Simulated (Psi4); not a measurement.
**UB2PLYP/def2-TZVP (density fitting for correlation) run of CH3B (SMILES B[CH])**

What is the vertical ionisation energy of CH3B at UB2PLYP/def2-TZVP (density fitting for correlation)? 

The results are computed with Psi4 1.11.

3 further runs of the same task are left out: 3 set aside as unsound or not needed.

### Step 1. The structure to begin with

CH3B has 5 atoms, charge 0, and is taken as a triplet. SMILES: `B[CH]`. Geometry: relaxed at GFN2-xTB.

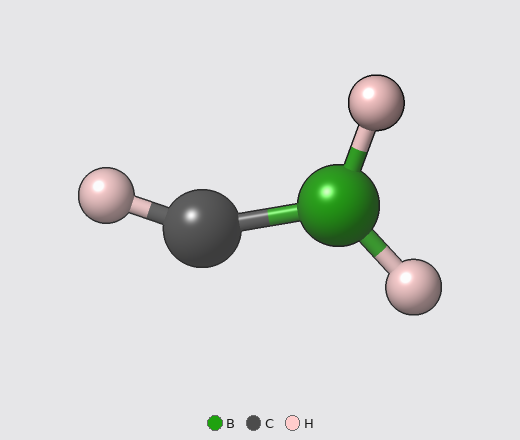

Viewed from a chosen angle; boron green, carbon dark grey, hydrogen pink.

### Step 2. The energy at UB2PLYP/def2-TZVP (density fitting for correlation)

ch3b.inp reads:

```
memory 1.6 GB

molecule molecule1 {
  0 3
  B
  C 1 1.462604
  H 1 1.181517 2 120.42239
  H 1 1.174309 3 117.71873 2 -179.97203
  H 2 1.068014 1 150.80989 4 179.97404
  symmetry c1
  no_reorient
  no_com
}

set basis def2-TZVP
set reference uks
set puream true
set e_convergence 1e-09
set d_convergence 1e-08
set scf_type pk
set dft_radial_points 99
set dft_spherical_points 590
set num_frozen_docc 2
set maxiter 200

result, w = energy('b2plyp', return_wfn=True)
```

Launch:

```console
$ psi4 -n 1 ch3b.inp ch3b.out
```

ch3b.out:

```text
[...]
  Running in c1 symmetry.
[...]
  Nuclear repulsion =   22.748851701930992
[...]
  Multiplicity = 3
[...]
  Nalpha       = 8
  Nbeta        = 6
[...]
    Number of basis functions: 80
[...]
   @UKS iter   1:   -64.41404538259502   -7.70415e-01   4.08889e-03 ADIIS/DIIS
[...]
   @UKS iter  12:   -64.48943995949230   -1.49214e-12   2.49975e-09 DIIS
[...]
   @S^2 Observed:                2.008858435E+00
[...]
    Orbital Energies [Eh]
    ---------------------
    Alpha Occupied:
       1A    -10.656421     2A     -7.101330     3A     -0.812648
       4A     -0.595326     5A     -0.473564     6A     -0.441385
       7A     -0.346812     8A     -0.302080
    Alpha Virtual:
       9A      0.032982    10A      0.084434    11A      0.107159
      12A      0.123807    13A      0.154623    14A      0.188603
      15A      0.202626    16A      0.254739    17A      0.267057
      18A      0.314191    19A      0.344818    20A      0.410374
      21A      0.418537    22A      0.429386    23A      0.503277
      24A      0.518993    25A      0.555337    26A      0.599172
[...]
  @UKS Final Energy:   -64.48943995949230
   => Energetics <=
    Nuclear Repulsion Energy =             22.7488517019309917
    One-Electron Energy =                -130.2427575274556375
    Two-Electron Energy =                  48.0523369754880179
    DFT Exchange-Correlation Energy =      -5.0478711094556701
    Empirical Dispersion Energy =           0.0000000000000000
    VV10 Nonlocal Energy =                  0.0000000000000000
    Total Energy =                        -64.4894399594923016
[...]
 Multipole Moments:
 ------------------------------------------------------------------------------------
     Multipole            Electronic (a.u.)      Nuclear  (a.u.)        Total (a.u.)
 ------------------------------------------------------------------------------------
 L = 1.  Multiply by 2.5417464519 to convert [e a0] to [Debye]
 Dipole X            :         -0.0005581            0.0004141           -0.0001440
 Dipole Y            :         -0.2851985            0.4693842            0.1841856
 Dipole Z            :          0.5841683           -0.2345770            0.3495913
 Magnitude           :                                                    0.3951436
[...]
```

Wall time 11 s (1 thread of INTEL XEON PLATINUM 8581C at 2.30GHz (Emerald Rapids), shared host); peak memory 0.92 GiB.

### Step 3. The doublet cation at the same level

calc.py reads:

```python
import psi4

psi4.set_memory('1600 MB')
psi4.set_num_threads(1)
psi4.core.set_output_file('run.log', False)

molecule = psi4.geometry("""
1 2
B     -0.66603397    -0.75853607    -0.13485086
C      0.95911160     1.47313600    -0.26828442
H     -0.58307500    -2.11318624     1.63805240
H     -2.08742927    -1.27129435    -1.76003422
H      2.37742664     2.66989956     0.52511710
units au
symmetry c1
""")

psi4.set_options({
    'basis': 'def2-TZVP',
    'reference': 'uks',
    'puream': True,
    'e_convergence': 1e-09,
    'd_convergence': 1e-08,
    'scf_type': 'pk',
    'dft_radial_points': 99,
    'dft_spherical_points': 590,
    'num_frozen_docc': 2,
    'maxiter': 200,
})

e = psi4.energy('b2plyp')
print(f'b2plyp energy: {e:.10f} Eh')
for k, v in sorted(psi4.core.scalar_variables().items()):
    print(f'{k:45s} {v:18.10f}')
```

Launch:

```console
$ python calc.py
```

run.log:

```text
[...]
  Running in c1 symmetry.
[...]
  Nuclear repulsion =   22.748848452436324
[...]
  Multiplicity = 2
[...]
  Nalpha       = 7
  Nbeta        = 6
[...]
    Number of basis functions: 80
[...]
   @UKS iter   1:   -64.09673840330470   -4.53108e-01   2.90480e-03 ADIIS/DIIS
[...]
   @UKS iter  14:   -64.14154100948180   -6.96332e-12   8.80221e-09 DIIS
[...]
   @S^2 Observed:                7.628594812E-01
[...]
    Orbital Energies [Eh]
    ---------------------
    Alpha Occupied:
       1A    -11.052218     2A     -7.395421     3A     -1.124174
       4A     -0.901537     5A     -0.751374     6A     -0.693782
       7A     -0.679943
    Alpha Virtual:
       8A     -0.390665     9A     -0.219943    10A     -0.119340
      11A     -0.090595    12A     -0.059324    13A     -0.042144
      14A     -0.018670    15A     -0.011163    16A      0.029920
      17A      0.058396    18A      0.083170    19A      0.101738
      20A      0.166848    21A      0.180389    22A      0.210109
      23A      0.278145    24A      0.288396    25A      0.301000
[...]
  @UKS Final Energy:   -64.14154100948180
   => Energetics <=
    Nuclear Repulsion Energy =             22.7488484524363237
    One-Electron Energy =                -125.8361110996513617
    Two-Electron Energy =                  43.8294407650371909
    DFT Exchange-Correlation Energy =      -4.8837191273039453
    Empirical Dispersion Energy =           0.0000000000000000
    VV10 Nonlocal Energy =                  0.0000000000000000
    Total Energy =                        -64.1415410094817986
[...]
 Multipole Moments:
 ------------------------------------------------------------------------------------
     Multipole            Electronic (a.u.)      Nuclear  (a.u.)        Total (a.u.)
 ------------------------------------------------------------------------------------
 L = 1.  Multiply by 2.5417464519 to convert [e a0] to [Debye]
 Dipole X            :          0.3493804            0.0440709            0.3934513
 Dipole Y            :          0.7213471           -0.2968814            0.4244657
 Dipole Z            :         -0.3225308            0.4304268            0.1078960
 Magnitude           :                                                    0.5887416
[...]
```

Standard output:

```text
b2plyp energy: -64.2064597948 Eh
B2PLYP DOUBLE-HYBRID CORRECTION ENERGY             -0.0649187853
B2PLYP TOTAL ENERGY                               -64.2064597948
CURRENT ENERGY                                    -64.2064597948
CURRENT REFERENCE ENERGY                          -64.1415410095
DD SOLVATION ENERGY                                 0.0000000000
DFT FUNCTIONAL TOTAL ENERGY                       -64.1415410095
DFT TOTAL ENERGY                                  -64.2064597948
DFT VV10 ENERGY                                     0.0000000000
DFT XC ENERGY                                      -4.8837191273
DOUBLE-HYBRID CORRECTION ENERGY                    -0.0649187853
GRID ELECTRONS ALPHA                                7.0000000159
GRID ELECTRONS BETA                                 6.0000000184
GRID ELECTRONS TOTAL                               13.0000000343
NUCLEAR REPULSION ENERGY                           22.7488484524
ONE-ELECTRON ENERGY                              -125.8361110997
PCM POLARIZATION ENERGY                             0.0000000000
PE ENERGY                                           0.0000000000
SCF ITERATION ENERGY                              -64.1415410095
SCF ITERATIONS                                     14.0000000000
SCF TOTAL ENERGY                                  -64.1415410095
TWO-ELECTRON ENERGY                                43.8294407650
XC GRID RADIAL POINTS                              99.0000000000
XC GRID SPHERICAL POINTS                          590.0000000000
XC GRID TOTAL POINTS                           281817.0000000000
```

Run time: 12 s. Hardware: 1 thread of INTEL XEON PLATINUM 8581C at 2.30GHz (Emerald Rapids), shared host; peak memory 0.92 GiB.

### Step 4. What came out

At UB2PLYP/def2-TZVP (density fitting for correlation), 2 core orbitals frozen:

| quantity | value |
| --- | --- |
| triplet CH3B: total energy | -64.55684 Eh |
| triplet CH3B: HOMO energy (SCF part's orbitals) (highest over α and β) | -8.22 eV |
| triplet CH3B: LUMO energy (SCF part's orbitals) (lowest over α and β) | -2.09 eV |
| triplet CH3B: ⟨S²⟩ | 2.009 |
| doublet cation: total energy | -64.20646 Eh |
| doublet cation: HOMO energy (SCF part's orbitals) (highest over α and β) | -18.50 eV |
| doublet cation: LUMO energy (SCF part's orbitals) (lowest over α and β) | -10.63 eV |
| doublet cation: ⟨S²⟩ | 0.763 |
| vertical ionisation energy (to the doublet cation) | 9.534 eV |

What this shows: Removing an electron at fixed nuclei costs 9.53 eV (220 kcal/mol).
